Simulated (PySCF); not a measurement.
Atomic calculation for Os⁵²⁺

Os⁵²⁺, configuration 1s2 2s2 2p6 3s2 3p6 3d6, multiplicity 5. Computed at this level: unrestricted r2SCANh, even-tempered 17s13p7d4f3g, spin-free X2C-1e, Gaussian nucleus (PySCF).

Input:
```python
from pyscf import gto, scf, dft, mp, cc
mol = gto.M(atom="Os 0 0 0", charge=52, spin=4, symmetry="D2h",
            basis=gto.etbs([(0, 17, 13, 2.5), (1, 13, 17, 2.5), (2, 7, 17, 2.5), (3, 4, 63, 2.7), (4, 3, 95, 2.7)]),
            nucmod="G")
mf = dft.UKS(mol, xc="HYB_MGGA_XC_R2SCANH").sfx2c1e()
mf.irrep_nelec = {'Ag': (5, 3), 'B1g': (1, 1), 'B2g': (1, 0), 'B3g': (1, 0), 'B1u': (2, 2), 'B2u': (2, 2), 'B3u': (2, 2)}
mf.kernel()
```

The script is an equivalent of what the driver set up; the driver started from orbitals of its own, so the log can be shorter than this script's would be, and it computed the properties (radii, ⟨L²⟩, response) afterwards. It held the occupations shell by shell, which the script's counts by irreducible representation don't always enforce.

The program's output (extracts):
```
damping factor = 0
level_shift factor = 0
DIIS = <class 'pyscf.scf.diis.CDIIS'>
diis_start_cycle = 1
diis_space = 10
diis_damp = 0
SCF conv_tol = 1e-09
SCF conv_tol_grad = None
number electrons alpha = 14  beta = 10
XC functionals = HYB_MGGA_XC_R2SCANH
    M. Bursch, H. Neugebauer, S. Ehlert, and S. Grimme.,  J. Chem. Phys. 156, 134105 (2022)
cycle= 1 E= -14910.6015706671  delta_E= -0.0122  |g|= 0.0319  |ddm|= 0.0182
cycle= 2 E= -14910.6015737379  delta_E= -3.07e-06  |g|= 0.000899  |ddm|= 0.000297
cycle= 3 E= -14910.6015737403  delta_E= -2.38e-09  |g|= 1.67e-05  |ddm|= 6.99e-06
cycle= 4 E= -14910.6015737403  delta_E= -5.46e-12  |g|= 4.98e-07  |ddm|= 2.58e-07
converged SCF energy = -14910.6015737403  <S^2> = 6.000088  2S+1 = 5.0000352
```

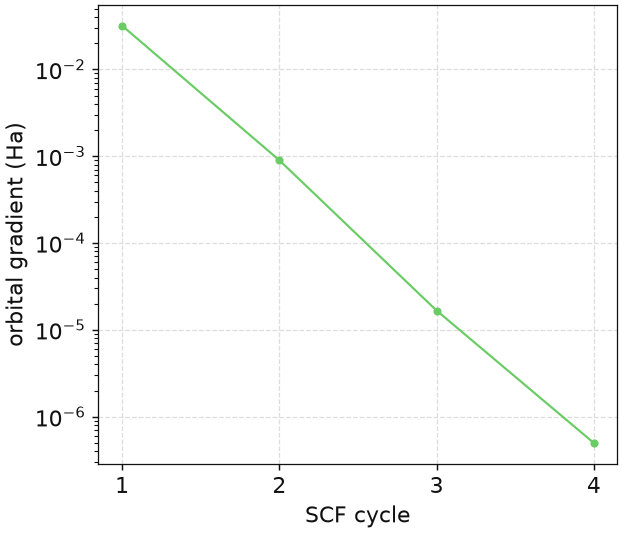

Convergence: orbital gradient against the SCF cycle. The residual falls at every step. It goes from 0.032 to 5.0×10⁻⁷ in 4 steps.

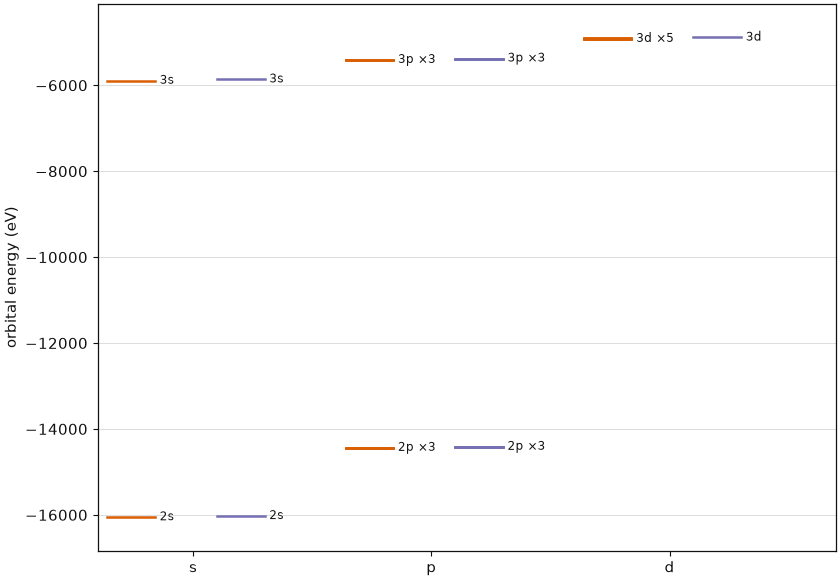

Orbital energies of the mean field, from the top down to −16.05 keV, by angular momentum, α spin at the left of each column and β at the right; ×n counts the orbitals under one label. The highest filled orbital is 3d β at −4880 eV, the lowest empty one d β at −4859 eV.

Key numbers:

| quantity | value |
| --- | --- |
| outcome | converged |
| total energy | −14910.6016 hartree |
| ⟨S²⟩ | 6.000 |
| ⟨L²⟩ | 6.00 |
| SCF iterations | 4 |
| hardware | 1 CPU thread, shared host |
| CPU time | 12 s (integrals apart) |
